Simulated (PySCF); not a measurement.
**C$_{4}$H$_{11}$AsSi: NMR shielding calculation**

C$_{4}$H$_{11}$AsSi, SMILES C=CC[SiH2]C[AsH2], computed with GIAO B97-2/pcSseg-1 NMR shielding, non-relativistic, IEF-PCM cyclohexane (PySCF 2.14.0).

The geometry comes from this level: GFN2-xTB. Figures and captions count atoms from 1; the log counts them from 0 in places.

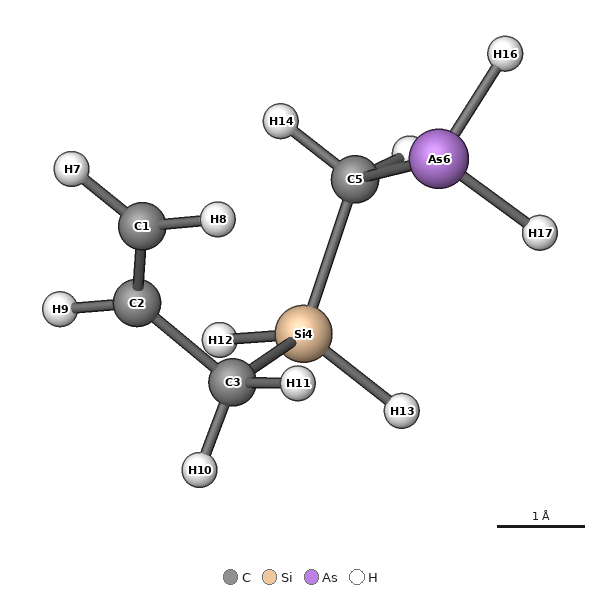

*The structure as given in the input (ball-and-stick view, seen at a tilt; atoms are numbered from 1 in the order of the input).*

Bond lengths as drawn: As–C 1.98 Å, As–H 1.50 to 1.51 Å, C–C 1.32 to 1.48 Å, C–H 1.08 to 1.09 Å, C–Si 1.90 to 1.91 Å and H–Si 1.47 Å.

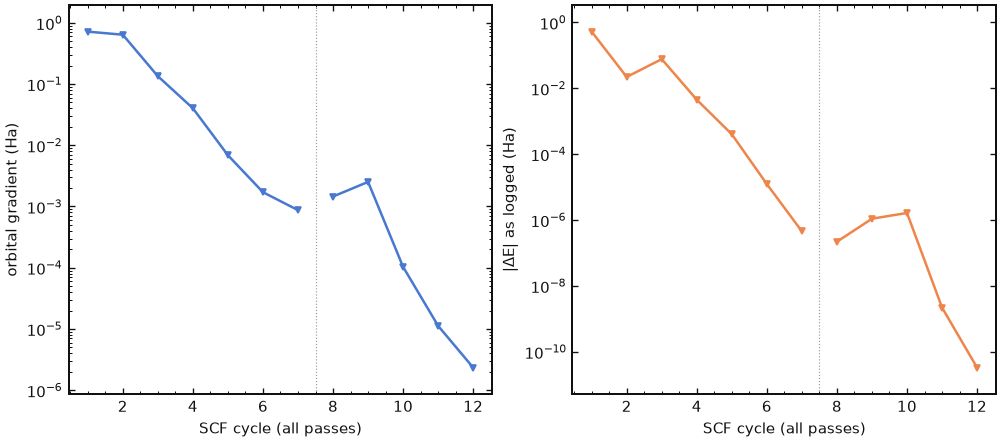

*Convergence of the self-consistent field: orbital gradient and size of the energy change against the SCF cycle. The dotted line marks the change from a coarse to the final integration grid.*

The first 7 cycles use a coarse grid, the final grid takes over at cycle 8, and the field converges after 12 cycles in all.

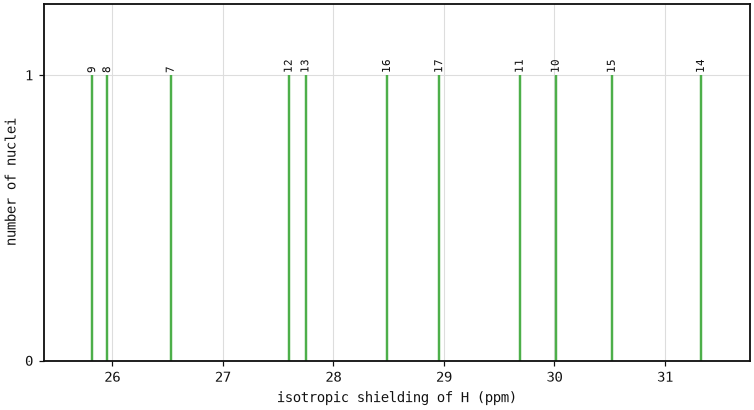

*Isotropic shieldings of the hydrogen nuclei in this fixed geometry, labelled by atom number; shielding grows to the right, so chemical shift grows to the left.*

The least shielded is H9 (25.8 ppm), the most shielded H14 (31.3 ppm).

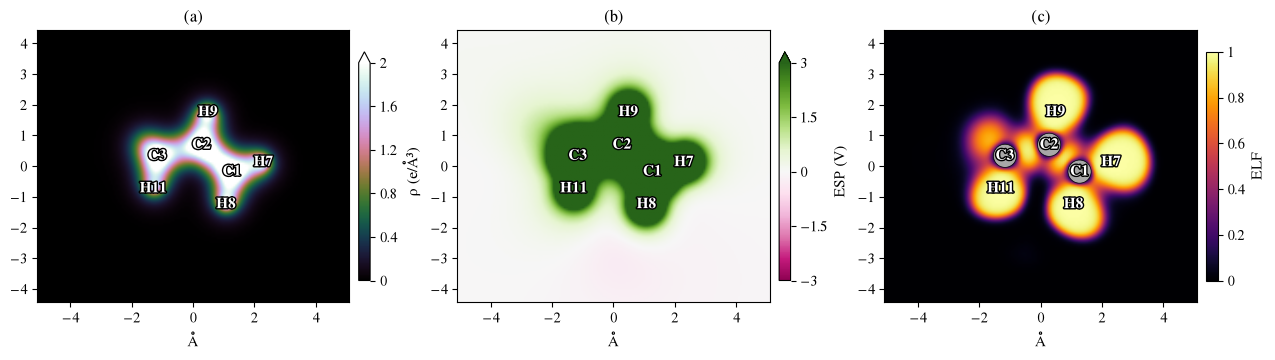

*(a) electron density; (b) electrostatic potential; (c) ELF on the plane of atoms C1, C2 and H9. Grey discs, where drawn, cover atomic cores.*

The section cuts through C and H sites. C–C (1.48 Å): ρ is about 1.7 e/Å³ halfway; the ELF peaks at about 0.95 between the atoms (localised, shared-pair bonding). The potential has no marked negative region in this plane.

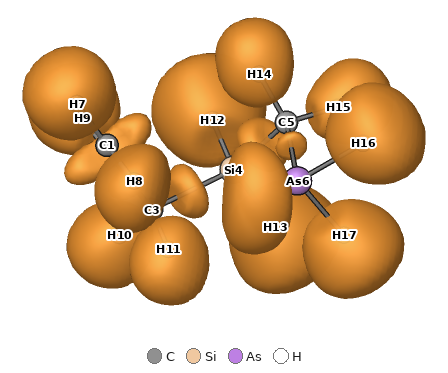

*Isosurface of the electron localisation function at 0.85 (orange), seen from the side. Core shells and regions of very low density are left out.*

Values along the shortest contacts: C–C (1.32 Å): the ELF peaks at about 0.95 between the atoms; a multiple bond by its length, whose ELF region spreads away from the axis. C–Si (1.90 Å): the ELF peaks at about 0.95 between the atoms, which marks localised, shared-pair bonding.

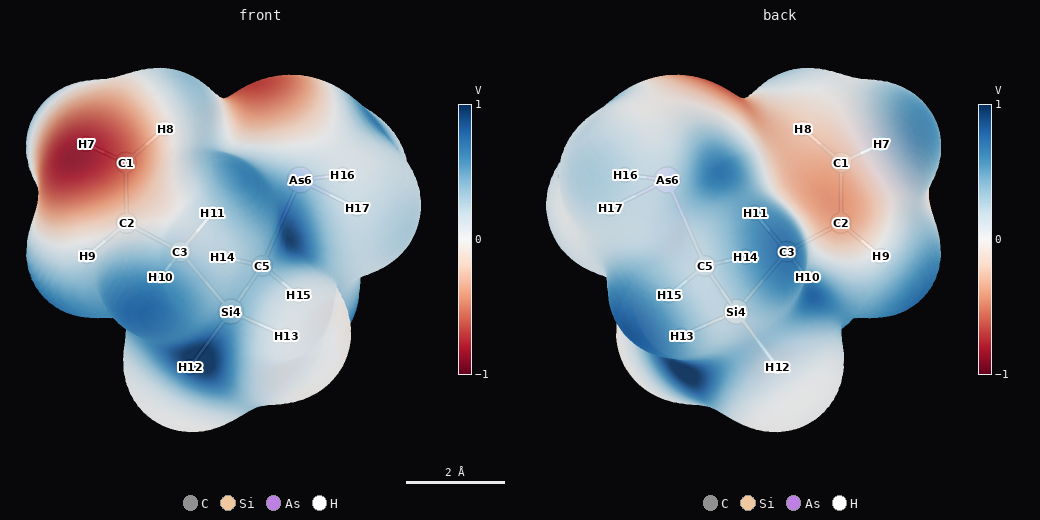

*The electrostatic potential painted on the density surface at 0.002 e/bohr³, seen at a tilt and from behind; the colour scale runs from red (negative) to blue (positive).*

The input that produced these results follows, with the program's output.

**Input file**
```
{"job": {"xc": "B97-2", "basis": "pcSseg-1", "solvent": "cyclohexane", "kind": "nmr", "pop": true}, "charge": 0, "multiplicity": 1}
C     -2.163102     0.889915     0.281847
C     -1.865829    -0.305897    -0.196427
C     -0.832225    -1.207250     0.372939
Si     0.718378    -1.251120    -0.748799
C      1.345223     0.530048    -0.946604
As     1.424289     1.479969     0.790260
H     -2.906295     1.521154    -0.175061
H     -1.684293     1.274058     1.171810
H     -2.367729    -0.677574    -1.081531
H     -1.231249    -2.216701     0.473021
H     -0.541069    -0.856229     1.366646
H      0.375554    -1.814863    -2.064309
H      1.741945    -2.092071    -0.107170
H      0.663629     1.087767    -1.592782
H      2.325650     0.536438    -1.422922
H      2.454693     2.485248     0.338746
H      2.535433     0.629137     1.341989
```

The first line tells a small driver script what to run in PySCF; the rest is the geometry in Å.

Launch command:
```bash
OMP_NUM_THREADS=1 python <driver script> task.json out
```

**Output**
```
coarse grid: 61656 points
cycle   1  E = -2684.6066091585  dE = -5.247e-01  |g| = 7.184e-01  |ddm| = 3.691e+00
cycle   2  E = -2684.5845665204  dE =  2.204e-02  |g| = 6.396e-01  |ddm| = 8.643e-01
cycle   3  E = -2684.6612735861  dE = -7.671e-02  |g| = 1.344e-01  |ddm| = 6.162e-01
cycle   4  E = -2684.6657673989  dE = -4.494e-03  |g| = 4.020e-02  |ddm| = 1.555e-01
cycle   5  E = -2684.6661681422  dE = -4.007e-04  |g| = 6.873e-03  |ddm| = 3.952e-02
cycle   6  E = -2684.6661804355  dE = -1.229e-05  |g| = 1.712e-03  |ddm| = 7.663e-03
cycle   7  E = -2684.6661808858  dE = -4.503e-07  |g| = 8.720e-04  |ddm| = 1.856e-03
final grid: 128928 points
cycle   8  E = -2684.6661744078  dE =  2.183e-07  |g| = 1.456e-03  |ddm| = 3.255e-03
cycle   9  E = -2684.6661733166  dE =  1.091e-06  |g| = 2.521e-03  |ddm| = 3.009e-03
cycle  10  E = -2684.6661749473  dE = -1.631e-06  |g| = 1.030e-04  |ddm| = 1.909e-03
cycle  11  E = -2684.6661749495  dE = -2.187e-09  |g| = 1.121e-05  |ddm| = 1.081e-04
cycle  12  E = -2684.6661749495  dE = -3.274e-11  |g| = 2.334e-06  |ddm| = 1.488e-05
converged SCF energy = -2684.6661749495

GIAO shielding tensors (ppm)
atom      isotropic    diamagn.    paramagn.     s11        s22        s33       span
  0 C       66.744     254.875    -188.131    -42.887     86.025    157.093    199.980
  1 C       47.467     257.907    -210.440    -69.160     51.002    160.559    229.718
  2 C      165.424     253.297     -87.873    149.104    158.177    188.992     39.888
  3 Si     396.691     880.663    -483.972    367.177    389.629    433.268     66.091
  4 C      192.393     254.115     -61.722    184.628    191.593    200.958     16.330
  5 As    1720.105    2876.841   -1156.736   1552.545   1697.537   1910.233    357.688
  6 H       26.530      29.545      -3.015     23.519     25.897     30.176      6.657
  7 H       25.956      32.055      -6.099     21.730     26.030     30.110      8.380
  8 H       25.820      31.473      -5.653     23.461     25.976     28.024      4.564
  9 H       30.014      30.040      -0.026     25.509     27.606     36.928     11.419
 10 H       29.688      32.908      -3.220     26.605     29.658     32.801      6.197
 11 H       27.598      29.894      -2.296     23.901     25.194     33.700      9.799
 12 H       27.749      30.027      -2.277     24.182     25.762     33.304      9.122
 13 H       31.327      32.492      -1.165     27.230     27.794     38.957     11.726
 14 H       30.521      30.269       0.252     23.008     28.772     39.783     16.775
 15 H       28.487      29.344      -0.857     20.843     23.862     40.756     19.913
 16 H       28.959      30.265      -1.306     21.582     25.253     40.042     18.460
```

**Summary**

| quantity | value |
| --- | --- |
| outcome | converged |
| total energy | −2684.666175 hartree |
| HOMO | −6.72 eV |
| LUMO | 0.30 eV |
| dipole moment | 0.85 D |
| isotropic shielding, C | 47.5 to 192.4 ppm |
| isotropic shielding, Si | 396.7 ppm |
| isotropic shielding, As | 1720.1 ppm |
| isotropic shielding, H | 25.8 to 31.3 ppm |
| hardware | 1 CPU thread, shared host |
| wall time | 34 s |
| peak memory | 1 GiB |

**Notes**

Spin–orbit coupling is left out, which matters for the heavy atoms.

Hardware: one thread of AMD EPYC 7B13. The machine was shared with other jobs.
